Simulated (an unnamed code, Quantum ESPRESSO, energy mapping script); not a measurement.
# MnI2 monolayer: energy mapping under PBE+U (5.28 eV), QE, GBRV

How strongly do the moments of MnI2 monolayer couple under PBE+U (5.28 eV), QE, GBRV? The plan is to run several orders and fit a Heisenberg model.

Calculated with Quantum ESPRESSO 7.5; PBE with U = 5.28 eV on Mn d, ortho-atomic projectors, TF mixing; plane waves, U on orthogonalised atomic orbitals unless named otherwise, collinear spin, no spin–orbit coupling.

### 1. Starting point

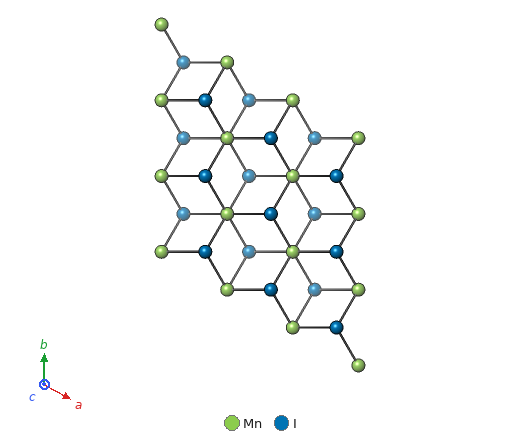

The starting structure, seen from above (manganese green, iodine blue). 3×3×1 cells are drawn. Some periodic images of atoms are drawn too.

The cell holds 3 atoms: 1 Mn and 2 I. Its edges and angles: a = 4.160 Å, b = 4.160 Å, c = 18.410 Å, α = 90.0°, β = 90.0°, γ = 120.0°. It derives from MnI2. one layer cut from the bulk crystal, unrelaxed, 15 A of vacuum. Vacuum lies along c.

As a file:

```cif
data_structure
_symmetry_space_group_name_H-M 'P 1'
_symmetry_Int_Tables_number 1
_cell_length_a 4.1600
_cell_length_b 4.1600
_cell_length_c 18.4100
_cell_angle_alpha 90.000
_cell_angle_beta 90.000
_cell_angle_gamma 120.000
_cell_volume 275.91
loop_
_atom_site_label
_atom_site_type_symbol
_atom_site_fract_x
_atom_site_fract_y
_atom_site_fract_z
_atom_site_occupancy
Mn1 Mn 0.00000 0.00000 0.50000 1
I2 I 0.66667 0.33333 0.59261 1
I3 I 0.33333 0.66667 0.40739 1
```

The U corrects the self-interaction that lets semilocal functionals spread d and f electrons too far. Its value here is typed, not computed. These runs use Quantum ESPRESSO. Settings are also changed on purpose: TF mixing.

### 2. Parallel start in cell A (6 atoms)

Each cell gets its own parallel run on the same mesh, so that most of the mesh error cancels in the differences.

The potential files are GBRV's for PBE; pw.x takes the functional from them.

pw.in

```
&control
  calculation = 'scf'
  prefix = 'pw'
  outdir = './tmp/'
  pseudo_dir = './pseudo/'
  verbosity = 'low'
/
&system
  ibrav = 0
  nat = 6
  ntyp = 2
  ecutwfc = 45
  ecutrho = 360
  nbnd = 46
  occupations = 'smearing'
  smearing = 'fd'
  degauss = 0.00367493
  nspin = 2
  starting_magnetization(1) = 0.3000
/
&electrons
  conv_thr = 1.5e-08
  electron_maxstep = 120
  mixing_beta = 0.3
  mixing_mode = 'TF'
/
ATOMIC_SPECIES
  Mn 54.9380 Mn.upf
  I 126.9045 I.upf
CELL_PARAMETERS angstrom
  4.16000019 0.00000000 0.00000000
  -4.16000018 7.20533168 0.00000000
  0.00000000 0.00000000 18.41000000
ATOMIC_POSITIONS crystal
  Mn 0.00000000 0.00000000 0.50000000
  Mn 0.00000000 0.50000000 0.50000000
  I 0.66666667 0.16666667 0.59261300
  I 0.66666667 0.66666667 0.59261300
  I 0.33333333 0.33333333 0.40738700
  I 0.33333333 0.83333333 0.40738700
K_POINTS automatic
  6 3 1 0 0 0
HUBBARD {ortho-atomic}
U Mn-3d 5.28
```

Run with:

```
$ OMP_NUM_THREADS=1 mpirun -n 8 pw.x -nk 4 -in pw.in > pw.out
```

The log of the run:

```text
Program PWSCF v.7.5 starts
[...]
unit-cell volume          =    3723.8975 (a.u.)^3
     number of atoms/cell      =            6
[...]
number of electrons       =        58.00
     number of Kohn-Sham states=           46
     kinetic-energy cutoff     =      45.0000  Ry
     charge density cutoff     =     360.0000  Ry
     scf convergence threshold =      1.5E-08
[...]
Exchange-correlation= SLA  PW   PBE  PBE
[...]
Hubbard projectors: ortho-atomic
     Hubbard parameters of DFT+U (Dudarev formulation) in eV:
[...]
atomic species   magnetization
[...]
4 Sym. Ops., with inversion, found
[...]
number of k points=     8  Fermi-Dirac smearing, width (Ry)=  0.0037
[...]
Number of occupied Hubbard levels =   10.0000
     Atomic wfc used for Hubbard projectors are orthogonalized
[...]
iteration #  1     ecut=    45.00 Ry     beta= 0.30
[...]
Number of occupied Hubbard levels =   10.1943
[...]
total energy              =    -685.09024906 Ry
     estimated scf accuracy    <       0.40359016 Ry
     total magnetization       =    10.00 Bohr mag/cell
     absolute magnetization    =    10.00 Bohr mag/cell
     iteration #  2     ecut=    45.00 Ry     beta= 0.30
[...]
total energy              =    -685.08870097 Ry
     estimated scf accuracy    <       0.12275444 Ry
     total magnetization       =    10.00 Bohr mag/cell
     absolute magnetization    =    10.00 Bohr mag/cell
     iteration #  3     ecut=    45.00 Ry     beta= 0.30
[...]
total energy              =    -685.11182948 Ry
     estimated scf accuracy    <       0.02053220 Ry
     total magnetization       =    10.00 Bohr mag/cell
     absolute magnetization    =    10.01 Bohr mag/cell
     iteration #  4     ecut=    45.00 Ry     beta= 0.30
[...]
total energy              =    -685.11335317 Ry
     estimated scf accuracy    <       0.00276701 Ry
     total magnetization       =    10.00 Bohr mag/cell
     absolute magnetization    =    10.01 Bohr mag/cell
     iteration #  5     ecut=    45.00 Ry     beta= 0.30
[...]
total energy              =    -685.11351768 Ry
     estimated scf accuracy    <       0.00114928 Ry
     total magnetization       =    10.00 Bohr mag/cell
     absolute magnetization    =    10.01 Bohr mag/cell
     iteration #  6     ecut=    45.00 Ry     beta= 0.30
[...]
total energy              =    -685.11357721 Ry
     estimated scf accuracy    <       0.00069452 Ry
     total magnetization       =    10.00 Bohr mag/cell
     absolute magnetization    =    10.02 Bohr mag/cell
     iteration #  7     ecut=    45.00 Ry     beta= 0.30
[...]
total energy              =    -685.11349603 Ry
     estimated scf accuracy    <       0.00038243 Ry
     total magnetization       =    10.00 Bohr mag/cell
     absolute magnetization    =    10.02 Bohr mag/cell
     iteration #  8     ecut=    45.00 Ry     beta= 0.30
[...]
total energy              =    -685.11342977 Ry
     estimated scf accuracy    <       0.00018768 Ry
     total magnetization       =    10.00 Bohr mag/cell
     absolute magnetization    =    10.02 Bohr mag/cell
     iteration #  9     ecut=    45.00 Ry     beta= 0.30
[...]
total energy              =    -685.11341465 Ry
     estimated scf accuracy    <       0.00017964 Ry
     total magnetization       =    10.00 Bohr mag/cell
     absolute magnetization    =    10.02 Bohr mag/cell
     iteration # 10     ecut=    45.00 Ry     beta= 0.30
[...]
total energy              =    -685.11342344 Ry
     estimated scf accuracy    <       0.00011312 Ry
     total magnetization       =    10.00 Bohr mag/cell
     absolute magnetization    =    10.02 Bohr mag/cell
[...]
total energy              =    -685.11364506 Ry
[...]
iteration # 22     ecut=    45.00 Ry     beta= 0.30
[...]
total energy              =    -685.11364629 Ry
     estimated scf accuracy    <       0.00000028 Ry
     total magnetization       =    10.00 Bohr mag/cell
     absolute magnetization    =    10.02 Bohr mag/cell
     iteration # 23     ecut=    45.00 Ry     beta= 0.30
[...]
total energy              =    -685.11364880 Ry
     estimated scf accuracy    <       0.00000019 Ry
     total magnetization       =    10.00 Bohr mag/cell
     absolute magnetization    =    10.02 Bohr mag/cell
     iteration # 24     ecut=    45.00 Ry     beta= 0.30
[...]
total energy              =    -685.11364890 Ry
     estimated scf accuracy    <       0.00000003 Ry
[...]
atom   4 (R=0.292)  charge=  4.7406  magn=  0.0265
     atom   5 (R=0.292)  charge=  4.7406  magn=  0.0265
     atom   6 (R=0.292)  charge=  4.7406  magn=  0.0265
     End of self-consistent calculation
     =================== HUBBARD OCCUPATIONS ===================
     ------------------------ ATOM    1 ------------------------
     Tr[ns(  1)] (up, down, total) =   4.99317  0.20578  5.19895
     Atomic magnetic moment for atom   1 =   4.78738
     SPIN  1
     eigenvalues:
       0.998  0.998  0.999  0.999  0.999
     eigenvectors (columns):
      -0.000  0.000  0.000 -0.000 -1.000
      -0.100 -0.702 -0.441  0.550 -0.000
      -0.702  0.100 -0.550 -0.441 -0.000
       0.698 -0.100 -0.554 -0.443 -0.000
       0.100  0.698 -0.443  0.554 -0.000
     occupation matrix ns (before diag.):
       0.999  0.000 -0.000  0.000  0.000
       0.000  0.999  0.000 -0.000  0.000
      -0.000  0.000  0.999  0.000  0.000
       0.000 -0.000  0.000  0.999 -0.000
[...]
SPIN  2
     eigenvalues:
[...]
eigenvectors (columns):
[...]
occupation matrix ns (before diag.):
[...]
------------------------ ATOM    2 ------------------------
     Tr[ns(  2)] (up, down, total) =   4.99317  0.20578  5.19895
     Atomic magnetic moment for atom   2 =   4.78738
     SPIN  1
     eigenvalues:
[...]
eigenvectors (columns):
[...]
occupation matrix ns (before diag.):
[...]
SPIN  2
     eigenvalues:
[...]
eigenvectors (columns):
[...]
occupation matrix ns (before diag.):
       0.013  0.000  0.000 -0.000 -0.000
       0.000  0.061 -0.000 -0.000 -0.033
       0.000 -0.000  0.061 -0.033  0.000
      -0.000 -0.000 -0.033  0.036 -0.000
      -0.000 -0.033  0.000 -0.000  0.036
     Number of occupied Hubbard levels =   10.3979
 ------ SPIN UP ------------
          k = 0.0000 0.0000 0.0000 ( 19039 PWs)   bands (ev):
   -84.1651 -84.1651 -52.8846 -52.8839 -52.8837 -52.8837 -52.8762 -52.8760
   -14.4108 -13.8862 -13.7615 -13.7280  -8.0044  -8.0044  -7.9951  -7.9488
    -7.9368  -7.7754  -7.7030  -7.7030  -7.5796  -7.5195  -5.8582  -5.4240
    -5.4059  -3.9485  -3.6821  -3.2732  -2.6889  -2.5451  -2.5451  -2.3913
    -2.1363  -2.1363   0.8067   1.2292   2.2936   2.8090   3.3523   3.4733
     3.9207   3.9218   4.1468   4.1468   4.4461   4.7864
          k = 0.0000 0.1925 0.0000 ( 19033 PWs)   bands (ev):
   -84.1651 -84.1651 -52.8843 -52.8839 -52.8839 -52.8838 -52.8762 -52.8761
   -14.2729 -13.9619 -13.8384 -13.7477  -7.9792  -7.9638  -7.9488  -7.9307
    -7.8726  -7.7743  -7.7280  -7.7017  -7.6803  -7.6400  -5.6341  -5.4277
    -4.8074  -3.8549  -3.5289  -3.4329  -3.1402  -2.9053  -2.8790  -2.7931
    -2.3247  -2.1899   1.2509   1.8358   2.8904   2.9421   3.5326   3.6617
     3.8236   4.0412   4.4079   4.5761   4.6634   4.8614
          k = 0.1667 0.0962 0.0000 ( 19049 PWs)   bands (ev):
[...]
3.9763   4.0412   4.5761   4.5830   4.6378   4.9405
          k = 0.1667 0.2887 0.0000 ( 18958 PWs)   bands (ev):
[...]
4.2659   4.2659   4.4870   4.4870   4.9356   4.9356
          k = 0.3333 0.1925 0.0000 ( 18984 PWs)   bands (ev):
[...]
4.4079   4.5830   4.6378   4.6633   4.8614   5.1114
          k = 0.3333-0.0000 0.0000 ( 18983 PWs)   bands (ev):
[...]
4.2659   4.4870   4.9353   5.1246   5.3074   5.4228
          k =-0.5000-0.2887 0.0000 ( 18932 PWs)   bands (ev):
[...]
3.9218   3.9218   4.7864   4.7864   5.8506   5.8506
          k =-0.5000-0.0962 0.0000 ( 19000 PWs)   bands (ev):
[...]
4.5830   4.5830   4.6378   4.6378   5.3410   5.3410
 ------ SPIN DOWN ----------
          k = 0.0000 0.0000 0.0000 ( 19039 PWs)   bands (ev):
[...]
4.3041   4.6960   4.7900   4.9326   4.9326   5.4750
          k = 0.0000 0.1925 0.0000 ( 19033 PWs)   bands (ev):
[...]
4.3444   4.4180   4.4689   5.1700   5.2251   5.4169
          k = 0.1667 0.0962 0.0000 ( 19049 PWs)   bands (ev):
[...]
4.4180   4.4582   5.1203   5.1700   5.1827   5.4169
          k = 0.1667 0.2887 0.0000 ( 18958 PWs)   bands (ev):
[...]
4.6612   4.6612   4.8127   4.8127   5.3598   5.3599
          k = 0.3333 0.1925 0.0000 ( 18984 PWs)   bands (ev):
[...]
4.4689   5.1200   5.1822   5.2245   5.4257   5.5421
          k = 0.3333-0.0000 0.0000 ( 18983 PWs)   bands (ev):
[...]
4.6611   4.8127   5.3591   5.4677   5.5710   5.7993
          k =-0.5000-0.2887 0.0000 ( 18932 PWs)   bands (ev):
[...]
4.7900   4.7900   5.4750   5.4750   5.9088   5.9088
          k =-0.5000-0.0962 0.0000 ( 19000 PWs)   bands (ev):
   -78.9347 -78.9346 -47.7684 -47.7683 -47.7677 -47.7676 -47.7569 -47.7569
   -13.7123 -13.7123 -13.5618 -13.5618  -5.5865  -5.5865  -5.0512  -5.0512
    -4.2012  -4.2012  -3.8610  -3.8610  -3.5574  -3.5574  -3.2839  -3.2839
     1.5902   1.5902   1.7563   1.7563   1.9194   1.9194   2.1552   2.1552
     2.2053   2.2053   2.6151   2.6151   3.9158   3.9158   4.4582   4.4582
     5.1200   5.1200   5.1822   5.1822   5.5421   5.5421
     the Fermi energy is    -0.7063 ev
!    total energy              =    -685.11364894 Ry
     estimated scf accuracy    <          7.0E-10 Ry
     smearing contrib. (-TS)   =      -0.00000000 Ry
     internal energy E=F+TS    =    -685.11364894 Ry
     The total energy is F=E-TS. E is the sum of the following terms:
     one-electron contribution =   -1629.08841972 Ry
     hartree contribution      =     816.25375061 Ry
     xc contribution           =    -247.04339321 Ry
     ewald contribution        =     374.68754958 Ry
     Hubbard energy            =       0.07686380 Ry
     total magnetization       =    10.00 Bohr mag/cell
     absolute magnetization    =    10.02 Bohr mag/cell
     convergence has been achieved in  26 iterations
=------------------------------------------------------------------------------=
   JOB DONE.
=------------------------------------------------------------------------------=
```

Elapsed: 2.6 min, on 8 MPI ranks of Arm Neoverse V1, shared host; peak memory 3.1 GiB.

Spin moment in the sphere by atom:

```
atom  spin moment in the sphere (μB)
 Mn1                            4.70
 Mn2                            4.70
  I3                            0.03
  I4                            0.03
  I5                            0.03
  I6                            0.03
```

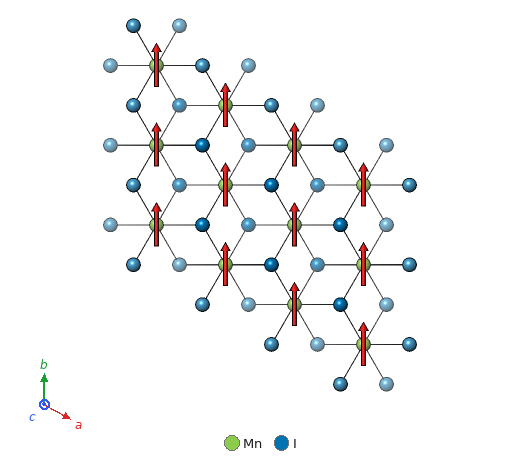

Spin moment in the sphere as arrows, the longest 4.70 μB. Up and down stand for the sign. Arrows give size and sign along the axis of quantisation, drawn up and down the page. 3×1×1 cells are drawn. Some periodic images of atoms are drawn too.

The run ends ferromagnetic.

### 3. Run 2 (compensated +−; cell A, 6 atoms)

This order reverses 4 of the 6 neighbours at 4.16 Å and 4 of the 6 neighbours at 7.21 Å, counted for an average magnetic atom.

Changes to pw.in since step 2:

```diff
@@ -10,6 +10,6 @@
   nat = 6
-  ntyp = 2
+  ntyp = 3
   ecutwfc = 45
   ecutrho = 360
-  nbnd = 46
+  nbnd = 41
   occupations = 'smearing'
@@ -19,2 +19,3 @@
   starting_magnetization(1) = 0.3000
+  starting_magnetization(2) = -0.3000
 /
@@ -27,3 +28,4 @@
 ATOMIC_SPECIES
-  Mn 54.9380 Mn.upf
+  Mn1 54.9380 Mn.upf
+  Mn2 54.9380 Mn.upf
   I 126.9045 I.upf
@@ -34,4 +36,4 @@
 ATOMIC_POSITIONS crystal
-  Mn 0.00000000 0.00000000 0.50000000
-  Mn 0.00000000 0.50000000 0.50000000
+  Mn1 0.00000000 0.00000000 0.50000000
+  Mn2 0.00000000 0.50000000 0.50000000
   I 0.66666667 0.16666667 0.59261300
@@ -43,2 +45,3 @@
 HUBBARD {ortho-atomic}
-U Mn-3d 5.28
+U Mn1-3d 5.28
+U Mn2-3d 5.28
```

The log of the run:

```text
[banner, memory and clock lines left out]
Program PWSCF v.7.5 starts
[...]
unit-cell volume          =    3723.8975 (a.u.)^3
     number of atoms/cell      =            6
[...]
number of electrons       =        58.00
     number of Kohn-Sham states=           41
     kinetic-energy cutoff     =      45.0000  Ry
     charge density cutoff     =     360.0000  Ry
     scf convergence threshold =      1.5E-08
[...]
Exchange-correlation= SLA  PW   PBE  PBE
[...]
Hubbard projectors: ortho-atomic
     Hubbard parameters of DFT+U (Dudarev formulation) in eV:
[...]
atomic species   magnetization
[...]
4 Sym. Ops., with inversion, found
[...]
number of k points=     8  Fermi-Dirac smearing, width (Ry)=  0.0037
[...]
Number of occupied Hubbard levels =   10.0000
     Atomic wfc used for Hubbard projectors are orthogonalized
[...]
iteration #  1     ecut=    45.00 Ry     beta= 0.30
[...]
Number of occupied Hubbard levels =   10.2010
[...]
total energy              =    -685.09011041 Ry
     estimated scf accuracy    <       0.40229628 Ry
     total magnetization       =    -0.00 Bohr mag/cell
     absolute magnetization    =     9.88 Bohr mag/cell
     iteration #  2     ecut=    45.00 Ry     beta= 0.30
[...]
total energy              =    -685.08742136 Ry
     estimated scf accuracy    <       0.12452944 Ry
     total magnetization       =     0.00 Bohr mag/cell
     absolute magnetization    =     9.90 Bohr mag/cell
     iteration #  3     ecut=    45.00 Ry     beta= 0.30
[...]
total energy              =    -685.11138958 Ry
     estimated scf accuracy    <       0.02108280 Ry
     total magnetization       =     0.00 Bohr mag/cell
     absolute magnetization    =     9.90 Bohr mag/cell
[...]
total energy              =    -685.11331394 Ry
[...]
iteration # 23     ecut=    45.00 Ry     beta= 0.30
[...]
total energy              =    -685.11331400 Ry
     estimated scf accuracy    <       0.00000002 Ry
     total magnetization       =    -0.00 Bohr mag/cell
     absolute magnetization    =     9.92 Bohr mag/cell
     iteration # 24     ecut=    45.00 Ry     beta= 0.30
[...]
Magnetic moment per site  (integrated on atomic sphere of radius R)
     atom   1 (R=0.292)  charge= 13.5107  magn=  4.6910
[...]
0.889  0.000 -0.000  0.458  0.000
[...]
occupation matrix ns (before diag.):
[...]
SPIN  2
     eigenvalues:
[...]
eigenvectors (columns):
[...]
occupation matrix ns (before diag.):
[...]
------------------------ ATOM    2 ------------------------
     Tr[ns(  2)] (up, down, total) =   0.20707  4.99302  5.20009
     Atomic magnetic moment for atom   2 =  -4.78595
     SPIN  1
     eigenvalues:
[...]
eigenvectors (columns):
[...]
occupation matrix ns (before diag.):
[...]
SPIN  2
     eigenvalues:
[...]
eigenvectors (columns):
[...]
occupation matrix ns (before diag.):
[...]
0.000 -0.000  0.000  0.999 -0.000
       0.000  0.000  0.000 -0.000  0.999
     Number of occupied Hubbard levels =   10.4002
 ------ SPIN UP ------------
          k = 0.0000 0.0000 0.0000 ( 19039 PWs)   bands (ev):
   -84.1610 -78.9332 -52.8808 -52.8796 -52.8717 -47.7659 -47.7659 -47.7568
   -14.3740 -13.8708 -13.7126 -13.6693  -7.9326  -7.9147  -7.8172  -7.7334
    -7.6776  -5.9240  -5.3326  -5.3276  -3.8942  -3.6220  -3.3050  -3.2494
[...]
4.1036
          k = 0.0000 0.1925 0.0000 ( 19033 PWs)   bands (ev):
[...]
4.0483
          k = 0.1667 0.0962 0.0000 ( 19049 PWs)   bands (ev):
[...]
4.1444
[...]
k = 0.3333-0.0000 0.0000 ( 18983 PWs)   bands (ev):
[...]
k =-0.5000-0.2887 0.0000 ( 18932 PWs)   bands (ev):
[...]
k =-0.5000-0.0962 0.0000 ( 19000 PWs)   bands (ev):
[...]
------ SPIN DOWN ----------
[...]
k = 0.1667 0.2887 0.0000 ( 18958 PWs)   bands (ev):
[...]
k = 0.3333 0.1925 0.0000 ( 18984 PWs)   bands (ev):
[...]
k = 0.3333-0.0000 0.0000 ( 18983 PWs)   bands (ev):
[...]
k =-0.5000-0.2887 0.0000 ( 18932 PWs)   bands (ev):
[...]
4.4393
          k =-0.5000-0.0962 0.0000 ( 19000 PWs)   bands (ev):
[...]
-3.8133  -3.5344  -3.2888  -2.9092  -2.6244   1.3138   1.7471   1.7795
     1.8667   2.1414   2.1573   2.5679   3.6503   3.6710   4.1829   4.2331
     4.7252
     the Fermi energy is    -1.0949 ev
!    total energy              =    -685.11331424 Ry
     estimated scf accuracy    <       0.00000001 Ry
     smearing contrib. (-TS)   =      -0.00000000 Ry
     internal energy E=F+TS    =    -685.11331424 Ry
     The total energy is F=E-TS. E is the sum of the following terms:
     one-electron contribution =   -1629.09552295 Ry
     hartree contribution      =     816.25999634 Ry
     xc contribution           =    -247.04270302 Ry
     ewald contribution        =     374.68754958 Ry
     Hubbard energy            =       0.07736582 Ry
     total magnetization       =    -0.00 Bohr mag/cell
     absolute magnetization    =     9.92 Bohr mag/cell
     convergence has been achieved in  24 iterations
```

It took 2.4 min on 8 MPI ranks; peak memory 3.1 GiB.

Spin moment in the sphere by atom:

```
atom  spin moment in the sphere (μB)
 Mn1                            4.69
 Mn2                           -4.69
  I3                            0.01
  I4                           -0.01
  I5                           -0.01
  I6                            0.01
```

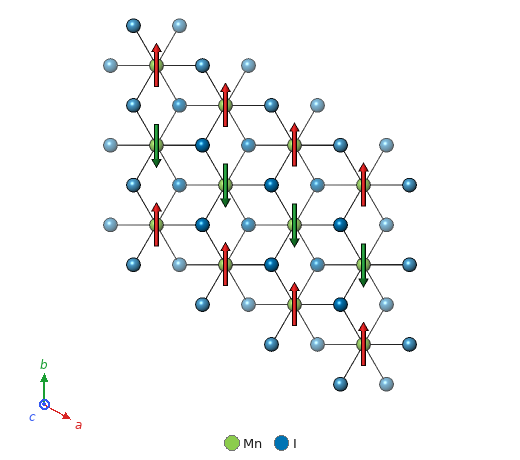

Spin moment in the sphere as arrows, the longest 4.69 μB. Up and down stand for the sign. Arrows give size and sign along the axis of quantisation, drawn up and down the page. The two directions have two colours. 3×1×1 cells are drawn. Some periodic images of atoms are drawn too.

The run ends antiferromagnetic, 2.28 meV a magnetic atom above the parallel order of its cell.

(Continued in part 2 of 2.)

[Logs and program files are shortened in this print: banners, set-up blocks, solver, clock and traceback lines can be left out without a mark of their own.]

[Logs are printed without paths, hosts, clocks, repeated set-up lines and the standing remarks that a program may print on its own settings, such as how far it seeks lower states.]

[Hosts, paths, dates, database ids (printed as entryN), source tags and the programs' standing remarks are cut or masked in the printed files.]

[Where a cell is said to come from a database of computed structures, the database is the Materials Project.]
